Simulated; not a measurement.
# blue phosphorene on TaC(111): work function and capacitance

Aim: how a film of blue phosphorene changes the work function of TaC(111), and how thick it looks to a field.

Main program and level: unnamed code; plane-wave DFT, PBE-D3(BJ), built-in PAW (set soft_1); PAW set soft_1, in the first sound run; inputs show where later runs differ.

## Step 1: The structure

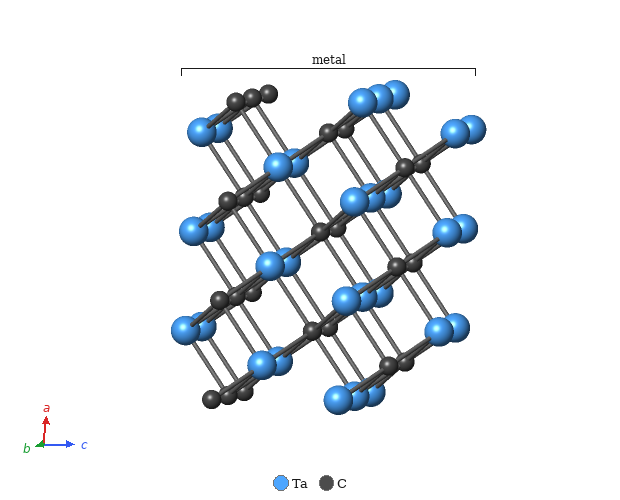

The starting structure, seen from the side, with the c axis across the page (tantalum blue, carbon dark grey). 3×2×1 cells are drawn. Some periodic images of atoms are drawn too.

The cell holds 7 atoms: 4 Ta and 3 C. Its edges and angles: a = 3.280 Å, b = 3.280 Å, c = 25.486 Å, α = 90.0°, β = 90.0°, γ = 120.0°. Vacuum lies along c.

## Step 2: The bare metal

The metal alone, strained to the film's lattice, gives the work function from which the change is counted. The dipole correction removes the false field that a one-sided slab makes across the periodic vacuum, so each face gets a flat vacuum level of its own.

Input file input.yaml:

```yaml
crystal:
  lattice:
    - [3.28, 0.0, 0.0]
    - [-1.64, 2.8405633244, 0.0]
    - [0.0, 0.0, 25.4860426893]
  atoms:
    - { symbol: Ta, position: [0.66666667, 0.33333333, 0.353134463] }
    - { symbol: C, position: [0.0, 0.0, 0.402089642] }
    - { symbol: Ta, position: [0.33333333, 0.66666667, 0.451044821] }
    - { symbol: C, position: [0.66666667, 0.33333333, 0.5] }
    - { symbol: Ta, position: [0.0, 0.0, 0.548955179] }
    - { symbol: C, position: [0.33333333, 0.66666667, 0.597910358] }
    - { symbol: Ta, position: [0.66666667, 0.33333333, 0.646865537] }
kpoints:
  mp_grid: { grid: [12, 12, 1] }
hamiltonian:
  xc: pbe
  dispersion: d3bj
  pseudopotentials: { kind: paw, paw: { folder: soft_1 } }
scf:
  occupations: { method: fermi_dirac, width: 0.1 }
  convergence: { dr2_threshold: 1.0e-09 }
efield:
  axis: 3
  dipole_correction: true
  ramp_position: 0.97
  ramp_width: 0.06
relax:
  f_tol: 0.01
  max_steps: 90
  constraints: [{ sites: [0, 1, 2] }]
output:
  write_potential: true
  write_density: true
  volumetric_format: npy
```

On the command line:

```console
> dft run input.yaml --threads 4 --pin off --max-ram 8192MiB --backend cpu --events-out ev --progress --plain --runs-dir out
```

Numbers of over 12 decimals in the logs are rounded to 6 here.

What it wrote:

```text
Engine: dft, aarch64-unknown-linux-gnu
Pseudopotentials: kind: paw
Pseudopotential: Ta, paw, valence charge 13, recommended cutoff 420 eV (normal), soft_1/Ta.paw
Pseudopotential: C, paw, valence charge 4, recommended cutoff 420 eV (normal), soft_1/C.paw
Functional definition: PBE
  parameter kappa = 0.804
  parameter beta = 0.066725
  exchange = pbe_x(kappa = kappa, mu = beta*pi^2/3)
  correlation = pbe_c(beta = beta)
Crystal: 7 atoms, lattice volume = 237.455 Å³
Basis set: ecut = 420 eV, 4729 PW (Γ), exchange–correlation on 48×48×360 points (8 copies of the dense FFT grid, shifted against one another)
Bands: 39, of which v1, the nominal top of the filled ones, is band 32 counted from 1 (31 counted from 0)
Symmetry: 6 space group operations
k-points: 19 of 144 (time reversal used)
Non-local potential: Ta, projectors of the file, l = 0: 3, l = 1: 2, l = 2: 2, l = 3: 1
Non-local potential: C, projectors of the file, l = 0: 2, l = 1: 2, l = 2: 1
PAW form: soft (Blöchl's): semilocal exchange-correlation on the pseudo side does not see the compensation charge
PAW one-centre angular grid: Ta, 590 points (default); XC on 64 Gauss nodes
PAW one-centre angular grid: C, 110 points (default); XC on 64 Gauss nodes
Initial density: superposition of atomic densities (neutral atoms: chi_scale 0, normalization atom)
Initial wavefunctions: pseudopotential atomic-orbital guess
Functional: x = pbe(κ = 0.804, μ = 0.219515), c = pbe(β = 0.066725)
SCF iter   1: F=—  HF=-40496.564846 eV  |F-HF|=—  |Δ(HF+E_count)|=         —  Δρ=8.35e-2  dr2=5.45e1  ethr=3.10e-3  p=0.000 e·Å  D=1.93e-14 V/Å  ΔV_dip=-0.00 eV  dr2_dipole=1.48e-6  V_vac-E_F(+/−)=6.32/6.32 eV  ⟨swp⟩=9.1  Hψ=8079  notcnv=0  defer=4
efield: sawtooth ramp at fractional position 0.9700 (set: `efield.ramp_position`, or a place that a band, a saddle search or an elastic batch's reference lends), width 0.0600; the density the first Hamiltonian is built on has a dipole p = 0.000 e·Å; the dipole correction subtracts the counter field D = 1.93e-14 V/Å, which shifts the + side's vacuum level by -0.00 eV against the − side's; the planar-averaged density in the ramp window peaks in size at 6.3e-7 e/Å³
automatic band count: the SCF goes on with 46 bands, as 39 were too few: the levels above may hold too much charge
preconditioner: auto → LDOS  [metal: Δε(μ)=0.075 eV  Ē_g=9.293 eV  σ=0.100 eV  W_gap=0.18  n_scr=16 (ndim 8)  ℏωp=13.6 eV  f_vac=0.539  D(μ)=3.64/eV (n_scr^D=12)  β→1.0]
SCF iter   2: F=—  HF=-40492.795161 eV  |F-HF|=—  |Δ(HF+E_count)|=    3.77e0  Δρ=7.18e-2  dr2=2.64e1  ethr=3.10e-3  p=-0.000 e·Å  D=-2.28e-4 V/Å  ΔV_dip=0.01 eV  dr2_dipole=3.14e-5  V_vac-E_F(+/−)=4.56/4.55 eV  ⟨swp⟩=4.9  Hψ=2661  notcnv=0  defer=25
SCF iter   3: F=—  HF=-40488.840568 eV  |F-HF|=—  |Δ(HF+E_count)|=    3.95e0  Δρ=7.62e-3  dr2=1.38e-1  ethr=3.10e-3  p=0.000 e·Å  D=1.63e-5 V/Å  ΔV_dip=-0.00 eV  dr2_dipole=1.84e-6  V_vac-E_F(+/−)=4.97/4.97 eV  ⟨swp⟩=3.5  Hψ=2124  notcnv=0  defer=39
SCF iter   4: F=—  HF=-40488.823824 eV  |F-HF|=—  |Δ(HF+E_count)|=   1.67e-2  Δρ=2.22e-3  dr2=1.31e-2  ethr=2.15e-4  p=-0.000 e·Å  D=-1.22e-5 V/Å  ΔV_dip=0.00 eV  dr2_dipole=8.47e-11  V_vac-E_F(+/−)=4.83/4.83 eV  ⟨swp⟩=2.6  Hψ=1877  notcnv=0  defer=39
SCF iter   5: F=—  HF=-40488.823579 eV  |F-HF|=—  |Δ(HF+E_count)|=   2.44e-4  Δρ=8.96e-4  dr2=3.11e-3  ethr=2.05e-5  p=0.000 e·Å  D=5.56e-6 V/Å  ΔV_dip=-0.00 eV  dr2_dipole=4.42e-8  V_vac-E_F(+/−)=4.76/4.76 eV  ⟨swp⟩=2.4  Hψ=1323  notcnv=0  defer=39
SCF iter   6: F=—  HF=-40488.823457 eV  |F-HF|=—  |Δ(HF+E_count)|=   1.22e-4  Δρ=3.34e-4  dr2=4.35e-4  ethr=4.85e-6  p=-0.000 e·Å  D=-1.78e-6 V/Å  ΔV_dip=0.00 eV  dr2_dipole=2.73e-8  V_vac-E_F(+/−)=4.75/4.75 eV  ⟨swp⟩=2.2  Hψ=1146  notcnv=0  defer=39
SCF iter   7: F=—  HF=-40488.823517 eV  |F-HF|=—  |Δ(HF+E_count)|=   5.96e-5  Δρ=1.06e-4  dr2=8.38e-5  ethr=6.79e-7  p=-0.000 e·Å  D=-1.01e-6 V/Å  ΔV_dip=0.00 eV  dr2_dipole=3.16e-9  V_vac-E_F(+/−)=4.73/4.73 eV  ⟨swp⟩=2.6  Hψ=1327  notcnv=0  defer=39
SCF iter   8: F=—  HF=-40488.823527 eV  |F-HF|=—  |Δ(HF+E_count)|=   1.09e-5  Δρ=4.23e-5  dr2=8.10e-6  ethr=1.31e-7  p=-0.000 e·Å  D=-3.44e-7 V/Å  ΔV_dip=0.00 eV  dr2_dipole=5.25e-11  V_vac-E_F(+/−)=4.73/4.73 eV  ⟨swp⟩=2.1  Hψ=1125  notcnv=0  defer=39
SCF iter   9: F=—  HF=-40488.823523 eV  |F-HF|=—  |Δ(HF+E_count)|=   4.38e-6  Δρ=1.31e-5  dr2=6.91e-7  ethr=1.26e-8  p=-0.000 e·Å  D=-1.74e-7 V/Å  ΔV_dip=0.00 eV  dr2_dipole=6.36e-11  V_vac-E_F(+/−)=4.72/4.72 eV  ⟨swp⟩=2.5  Hψ=1387  notcnv=0  defer=39
SCF iter  10: F=—  HF=-40488.823373 eV  |F-HF|=—  |Δ(HF+E_count)|=   1.50e-4  Δρ=5.67e-6  dr2=1.12e-7  ethr=1.08e-9  p=-0.000 e·Å  D=-8.27e-8 V/Å  ΔV_dip=0.00 eV  dr2_dipole=2.54e-12  V_vac-E_F(+/−)=4.72/4.72 eV  ⟨swp⟩=2.5  Hψ=1377  notcnv=0  defer=39
SCF iter  11: F=—  HF=-40488.823373 eV  |F-HF|=—  |Δ(HF+E_count)|=   5.63e-8  Δρ=1.37e-6  dr2=8.17e-9  ethr=1.74e-10  p=0.000 e·Å  D=8.39e-9 V/Å  ΔV_dip=-0.00 eV  dr2_dipole=3.14e-12  V_vac-E_F(+/−)=4.72/4.72 eV  ⟨swp⟩=2.2  Hψ=1209  notcnv=0  defer=39
SCF iter  12: F=-40488.823373 eV  HF=-40488.823373 eV  |F-HF|=1.53e-9  |Δ(HF+E_count)|=   1.38e-8  Δρ=5.17e-7  dr2=8.45e-10  ethr=1.56e-12  p=-0.000 e·Å  D=-2.04e-8 V/Å  ΔV_dip=0.00 eV  dr2_dipole=4.64e-12  V_vac-E_F(+/−)=4.72/4.72 eV  ⟨swp⟩=10.5  Hψ=5566  notcnv=0
SCF 1 converged in 12 iterations: F = -40488.823373 eV  dr2 = 8.45e-10
  greatest PAW one-centre occupation: 0.999 electrons in one spin orbital (limit 2), on the Ta atom at site 2 (counted from 0), in its partial waves of l = 0
relax step   1: F+E_penalty+E_count = -40488.82337316 eV  Δ(F+E_penalty+E_count) = +0.000e0 eV  max|allowed force component| = 1.836e0 eV/Å  Δτ_max = 0.0000 Å  (12 SCF iters, accepted)
Bands: 46, of which v1, the nominal top of the filled ones, is band 32 counted from 1 (31 counted from 0)
Initial density: handed on by an earlier stage of this run
Initial wavefunctions: those handed on with the density
SCF iter   1: F=—  HF=-40488.953814 eV  |F-HF|=—  |Δ(HF+E_count)|=         —  Δρ=1.09e-2  dr2=2.13e0  ethr=3.10e-3  p=0.000 e·Å  D=1.70e-8 V/Å  ΔV_dip=-0.00 eV  dr2_dipole=3.83e-1  V_vac-E_F(+/−)=4.85/4.85 eV  ⟨swp⟩=5.7  Hψ=2298  notcnv=0  defer=39
[...]
SCF iter  11: F=—  HF=-40488.977739 eV  |F-HF|=—  |Δ(HF+E_count)|=   1.78e-9  Δρ=3.05e-7  dr2=1.18e-9  ethr=7.33e-12  p=0.002 e·Å  D=1.72e-3 V/Å  ΔV_dip=-0.04 eV  dr2_dipole=1.24e-10  V_vac-E_F(+/−)=4.69/4.74 eV  ⟨swp⟩=1.8  Hψ=911  notcnv=0  defer=38
SCF iter  12: F=-40488.977739 eV  HF=-40488.977739 eV  |F-HF|=7.28e-12  |Δ(HF+E_count)|=  5.46e-10  Δρ=1.01e-7  dr2=3.51e-11  ethr=1.56e-12  p=0.002 e·Å  D=1.73e-3 V/Å  ΔV_dip=-0.04 eV  dr2_dipole=1.95e-12  V_vac-E_F(+/−)=4.69/4.74 eV  ⟨swp⟩=9.2  Hψ=4668  notcnv=0
SCF 3 converged in 12 iterations: F = -40488.977739 eV  dr2 = 3.51e-11
relax step   3: F+E_penalty+E_count = -40488.97773871 eV  Δ(F+E_penalty+E_count) = -1.544e-1 eV  max|allowed force component| = 3.791e-1 eV/Å  Δτ_max = 0.0825 Å  (12 SCF iters, accepted)
[...]
relax step   4: F+E_penalty+E_count = -40488.98393039 eV  Δ(F+E_penalty+E_count) = -6.192e-3 eV  max|allowed force component| = 1.722e-2 eV/Å  Δτ_max = 0.0268 Å  (9 SCF iters, accepted)
[...]
relax step   5: F+E_penalty+E_count = -40488.98375735 eV  Δ(F+E_penalty+E_count) = +1.730e-4 eV  max|allowed force component| = 2.883e-2 eV/Å  Δτ_max = 0.0117 Å  (8 SCF iters, rejected (line search))
SCF iter   1: F=—  HF=-40488.984318 eV  |F-HF|=—  |Δ(HF+E_count)|=         —  Δρ=5.11e-4  dr2=4.12e-3  ethr=6.77e-5  p=0.003 e·Å  D=2.56e-3 V/Å  ΔV_dip=-0.07 eV  dr2_dipole=1.21e-3  V_vac-E_F(+/−)=4.68/4.75 eV  ⟨swp⟩=1.9  Hψ=1266  notcnv=0  defer=43
efield: sawtooth ramp at fractional position 0.9700 (set: `efield.ramp_position`, or a place that a band, a saddle search or an elastic batch's reference lends), width 0.0600; the density the first Hamiltonian is built on has a dipole p = 0.003 e·Å; the dipole correction subtracts the counter field D = 2.56e-3 V/Å, which shifts the + side's vacuum level by -0.07 eV against the − side's; the planar-averaged density in the ramp window peaks in size at 1.5e-6 e/Å³
preconditioner: auto → LDOS  [metal: Δε(μ)=0.054 eV  Ē_g=7.948 eV  σ=0.100 eV  W_gap=0.13  n_scr=16 (ndim 8)  ℏωp=13.6 eV  f_vac=0.545  D(μ)=3.68/eV (n_scr^D=12)  β→1.0]
SCF iter   2: F=—  HF=-40488.984162 eV  |F-HF|=—  |Δ(HF+E_count)|=   1.56e-4  Δρ=2.24e-4  dr2=3.77e-4  ethr=6.44e-6  p=0.003 e·Å  D=2.26e-3 V/Å  ΔV_dip=-0.06 eV  dr2_dipole=1.08e-5  V_vac-E_F(+/−)=4.69/4.74 eV  ⟨swp⟩=1.7  Hψ=1089  notcnv=0  defer=43
SCF iter   3: F=—  HF=-40488.984114 eV  |F-HF|=—  |Δ(HF+E_count)|=   4.79e-5  Δρ=1.08e-4  dr2=5.16e-5  ethr=5.89e-7  p=0.003 e·Å  D=2.42e-3 V/Å  ΔV_dip=-0.06 eV  dr2_dipole=1.22e-6  V_vac-E_F(+/−)=4.68/4.74 eV  ⟨swp⟩=2.9  Hψ=1522  notcnv=0  defer=43
SCF iter   4: F=—  HF=-40488.984117 eV  |F-HF|=—  |Δ(HF+E_count)|=   3.38e-6  Δρ=1.58e-5  dr2=2.03e-6  ethr=8.06e-8  p=0.003 e·Å  D=2.41e-3 V/Å  ΔV_dip=-0.06 eV  dr2_dipole=3.34e-7  V_vac-E_F(+/−)=4.68/4.74 eV  ⟨swp⟩=2.3  Hψ=1205  notcnv=0  defer=43
SCF iter   5: F=—  HF=-40488.983959 eV  |F-HF|=—  |Δ(HF+E_count)|=   1.58e-4  Δρ=5.72e-6  dr2=1.23e-7  ethr=3.18e-9  p=0.003 e·Å  D=2.44e-3 V/Å  ΔV_dip=-0.06 eV  dr2_dipole=6.08e-10  V_vac-E_F(+/−)=4.68/4.74 eV  ⟨swp⟩=2.1  Hψ=1210  notcnv=0  defer=43
SCF iter   6: F=—  HF=-40488.983959 eV  |F-HF|=—  |Δ(HF+E_count)|=   9.54e-8  Δρ=2.03e-6  dr2=1.68e-8  ethr=1.92e-10  p=0.003 e·Å  D=2.46e-3 V/Å  ΔV_dip=-0.06 eV  dr2_dipole=1.87e-11  V_vac-E_F(+/−)=4.68/4.74 eV  ⟨swp⟩=2.4  Hψ=1278  notcnv=0  defer=43
SCF iter   7: F=—  HF=-40488.983959 eV  |F-HF|=—  |Δ(HF+E_count)|=   1.55e-8  Δρ=6.31e-7  dr2=1.72e-9  ethr=2.62e-11  p=0.003 e·Å  D=2.47e-3 V/Å  ΔV_dip=-0.06 eV  dr2_dipole=2.98e-12  V_vac-E_F(+/−)=4.68/4.74 eV  ⟨swp⟩=2.9  Hψ=1436  notcnv=0  defer=43
SCF iter   8: F=-40488.983959 eV  HF=-40488.983959 eV  |F-HF|=7.71e-10  |Δ(HF+E_count)|=   4.08e-9  Δρ=2.37e-7  dr2=1.97e-10  ethr=1.56e-12  p=0.003 e·Å  D=2.47e-3 V/Å  ΔV_dip=-0.06 eV  dr2_dipole=4.47e-12  V_vac-E_F(+/−)=4.68/4.74 eV  ⟨swp⟩=9.3  Hψ=5100  notcnv=0
SCF 6 converged in 8 iterations: F = -40488.983959 eV  dr2 = 1.97e-10
relax step   6: F+E_penalty+E_count = -40488.98395929 eV  Δ(F+E_penalty+E_count) = -2.890e-5 eV  max|allowed force component| = 3.989e-4 eV/Å  Δτ_max = 0.0028 Å  (8 SCF iters, accepted)
NSCF: frozen V_eff on 19 k-points
the band table was solved once a step of the walk had ended and its energy, with any forces and stress, was formed, with the checks that follow a solve (5008 applications of the Hamiltonian). They found nothing against the state; the energy, forces and stress were not computed again (output.eigenvalues in the input reference)
WARN: The output density's exchange-correlation potential varies sharply where the density is thin. Do not read a vacuum level from v_tot or v_xc, or from such a field of the output density. On a cell that repeats whose density bears no net charge and no dipole along the vacuum's axis use v_es (v_loc + v_h of the components); under efield.dipole_correction with no amplitude use v_es + v_field, which holds any externa [...]
SCF converged after 8 iterations
Free energy (F): -40488.983959 eV
Harris-Foulkes:  -40488.983959 eV  (|F-HF|=7.71e-10)
Internal energy: -40488.861415 eV  (E = F + TS)
E sigma→0 (E₀):  -40488.922687 eV
Entropy (-TS):   -0.122545 eV (-17.506 meV/atom)
Fermi energy:    4.049484 eV
Dipole field:    D = 0.002471 V/Å  (p = 0.003242 e·Å, saw-weighted, corrected)
Work function:   Φ+ = 4.6804 eV   Φ− = 4.7434 eV
Levels:          The Fermi level and band energies are counted from a zero that moves with the ramp; work functions are not
--- Per-component energies (eV) ---
  E_band       = -1290.036891
  E_kinetic    = 1811.367191
  E_local      = -70550.053418  (includes V_loc(G=0)·N_el)
  E_nonlocal   = 25.323689
  E_hartree    = 34478.824455
  E_xc         = -1419.930343
  E_vxc        = -1100.585240  (∫ρ·V_xc dr)
  E_paw        = -33517.058993  (= ΣΔE_a)
  E_vpaw       = -433.736891  (= ΣTr[D̂ρ^β])
  E_aug_tail   = 0.000454  (compensation charges beyond the density's cutoff)
  E_efield     = 0.000004  (sawtooth field / dipole correction)
  E_vefield    = 0.000453  (∫n·V_field dr)
  E_ewald      = 28685.087684
  E_disp       = -2.422138  (pairwise vdW)
  E_smearing   = -0.122545  (= −TS)
  E_closure    = 0.000000  (closes the sum)
  Σ components = -40488.983959   (vs F -40488.983959, Δ=0.00e0)
--- Forces (eV/Å), atoms counted from 1 ---
  atom   1  Ta     0.00000000    -0.00000000     1.73590366
  atom   2  C      0.00000000     0.00000000    -1.17266377
  atom   3  Ta     0.00000000     0.00000000    -0.56228731
  atom   4  C      0.00000000    -0.00000000    -0.00036748
  atom   5  Ta     0.00000000    -0.00000000    -0.00039892
  atom   6  C      0.00000000    -0.00000000    -0.00005227
  atom   7  Ta     0.00000000     0.00000000    -0.00012985
  max |Σ_I F_I| component: 4.06e-6 eV/Å
--- Band table (eV; the first three rows and the last of 19) ---
  k-point 0: bands = [... 28 lower, 3.0665, 3.0665, 3.1287, 3.4436, 3.7791, 4.2431, 4.2431, 5.1520, ... 10 higher]
  k-point 1: bands = [... 28 lower, 2.8152, 3.1160, 3.2845, 3.4500, 3.9587, 4.2148, 4.3008, 4.7225, ... 10 higher]
  k-point 2: bands = [... 28 lower, 2.2233, 3.0621, 3.2316, 3.8107, 3.9701, 4.3934, 4.5804, 4.7566, ... 10 higher]
  k-point 18: bands = [... 28 lower, 3.1502, 3.3502, 3.7822, 3.7854, 4.7743, 5.4212, 5.5216, 5.7125, ... 10 higher]
--- Relaxed structure (6 steps of the walk, 4 accepted, 0 SCFs on fresh bases) ---
  F+E_penalty+E_count = -40488.98395929 eV   max|allowed force component| = 3.989e-4 eV/Å
  atoms:
    - { symbol: Ta, position: [0.666667, 0.333333, 0.353134463] }
    - { symbol: C, position: [5.2112509285377527e-17, 5.286776313154904e-17, 0.402090] }
    - { symbol: Ta, position: [0.333333, 0.666667, 0.451044821] }
    - { symbol: C, position: [0.666667, 0.333333, 0.500666] }
    - { symbol: Ta, position: [5.2112509285377527e-17, 5.286776313154904e-17, 0.550653] }
    - { symbol: C, position: [0.333333, 0.666667, 0.600995] }
    - { symbol: Ta, position: [0.666667, 0.333333, 0.643470] }
```

Wall time 32 s (4 threads of Arm Neoverse V1, shared host); peak memory 0.63 GiB.

The steps of the relaxation:

| step | energy less that of the first step (eV) | largest force component (eV/Å) |
| --- | --- | --- |
| 1 | 0.0000 | 1.8364 |
| 2 | 0.0166 | 2.0746 |
| 3 | -0.1544 | 0.3791 |
| 4 | -0.1606 | 0.0172 |
| 5 | -0.1604 | 0.0288 |
| 6 | -0.1606 | 0.0004 |

Relaxation steps 2, 5 were tried and not accepted.

Forces are held to the 6 operations that the run works with; a distortion that breaks them can't arise in this run.

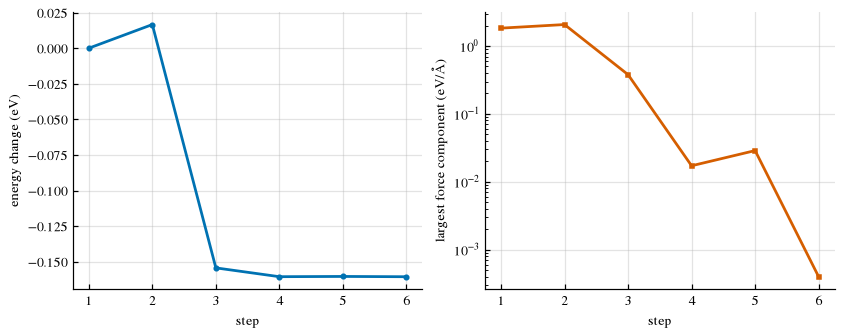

Energy and largest force along the relaxation.

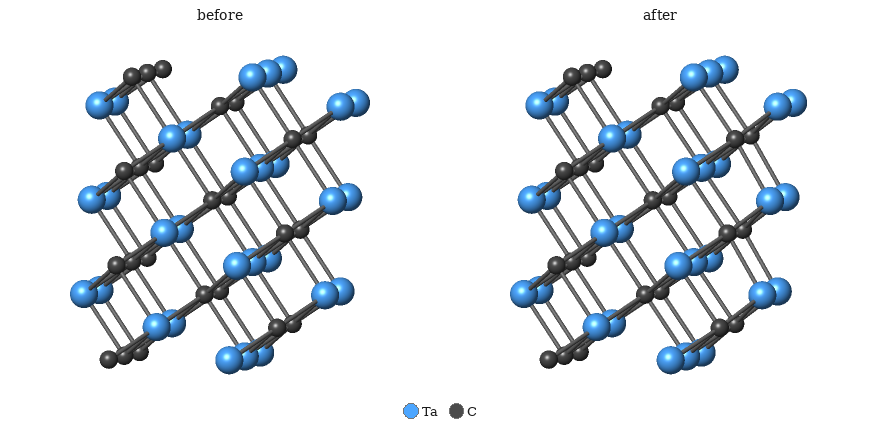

Before and after, at one scale.

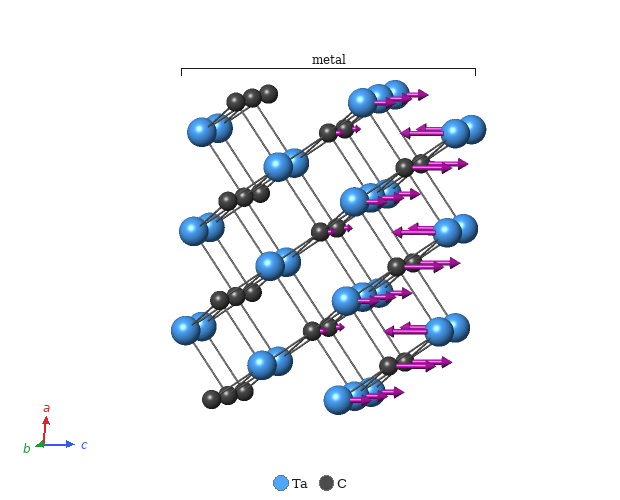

Displacements in the relaxation, exaggerated; the longest in the cell stands for 0.09 Å. 3×2×1 cells are drawn. Some periodic images of atoms are drawn too.

The atoms that moved most (Å):

| atom | dx | dy | dz | length |
| --- | --- | --- | --- | --- |
| Ta7 | 0.000 | 0.000 | -0.087 | 0.087 |
| C6 | 0.000 | 0.000 | 0.079 | 0.079 |
| Ta5 | 0.000 | 0.000 | 0.043 | 0.043 |
| C4 | 0.000 | 0.000 | 0.017 | 0.017 |

Final coordinates:

```cif
data_structure
_symmetry_space_group_name_H-M 'P 1'
_symmetry_Int_Tables_number 1
_cell_length_a 3.2800
_cell_length_b 3.2800
_cell_length_c 25.4860
_cell_angle_alpha 90.000
_cell_angle_beta 90.000
_cell_angle_gamma 120.000
_cell_volume 237.45
loop_
_atom_site_label
_atom_site_type_symbol
_atom_site_fract_x
_atom_site_fract_y
_atom_site_fract_z
_atom_site_occupancy
Ta1 Ta 0.66667 0.33333 0.35313 1
C2 C 0.00000 0.00000 0.40209 1
Ta3 Ta 0.33333 0.66667 0.45104 1
C4 C 0.66667 0.33333 0.50067 1
Ta5 Ta 0.00000 0.00000 0.55065 1
C6 C 0.33333 0.66667 0.60100 1
Ta7 Ta 0.66667 0.33333 0.64347 1
```

This step gave:

| Quantity | Value |
| --- | --- |
| energy at zero smearing | -40488.9227 eV |
| work function, upper face | 4.680 eV |
| work function, lower face | 4.743 eV |
| dipole along the normal | 0.003242 e·Å |
| step between the vacuum levels | -0.06297 eV |

Running mean over 2.495 and then 4.44 Å of the planar mean; the ramp of the sawtooth is left out. Electron's electrostatic potential energy less the Fermi level against z:

| z (Å) | electron's electrostatic potential energy less the Fermi level (eV) |
| --- | --- |
| 3 | 4.74 |
| 4 | 4.71 |
| 5 | 4.45 |
| 6 | 3.04 |
| 7 | 0.241 |
| 8 | -3.20 |
| 9 | -6.65 |
| 10 | -9.44 |
| 11 | -10.7 |
| 12 | -11.0 |
| 13 | -11.1 |
| 14 | -11.2 |
| 15 | -10.5 |
| 16 | -8.34 |
| 17 | -4.99 |
| 18 | -1.33 |
| 19 | 1.95 |
| 20 | 4.02 |
| 21 | 4.60 |
| 22 | 4.67 |

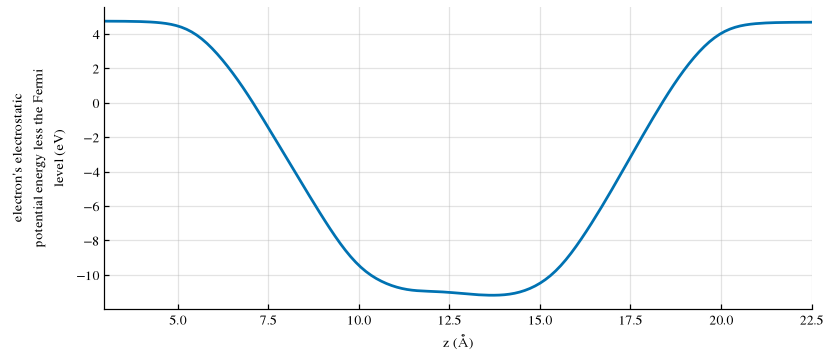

Electron's electrostatic potential energy less the Fermi level against z.

The relaxation took 6 steps and lowered the energy by 0.16 eV; the largest force on the free atoms ends at 4.0e-4 eV/Å.

The work function of the upper face is 4.68 eV.

(Continued in part 2 of 5.)

[Logs are printed without paths, hosts, clocks, repeated set-up lines and the standing remarks that a program may print on its own settings, such as how far it seeks lower states.]

[Hosts, paths, dates, database ids (printed as entryN), source tags and the programs' standing remarks are cut or masked in the printed files.]

[Maps of the electrostatic potential energy from the program leave out the sawtooth potential of an applied field or a dipole correction, so their vacuum need not be flat; planar profiles and work functions include it.]
